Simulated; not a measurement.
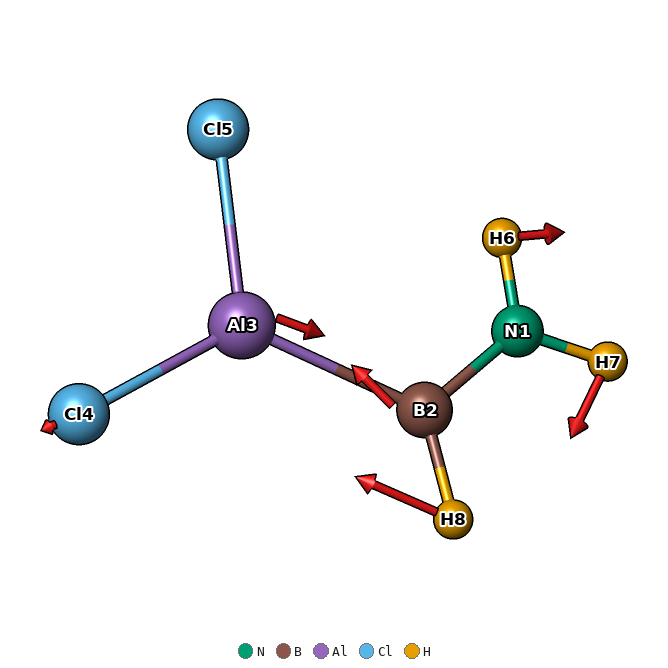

The arrows show one normal mode. Harmonic vibrations computed with RKS PBE0-D4/def2-TZVP at a stationary point of the same level.

**Estimate its harmonic wavenumber.**

605 cm⁻¹; it is mode 9 of 18 counted from the lowest.

Timing: the PBE0-D4/def2-TZVP vibrational analysis behind this (8 atoms in its input) took 2.8 min of wall time on 2 threads of Arm Neoverse V2. The host was shared, and the program was a development build.
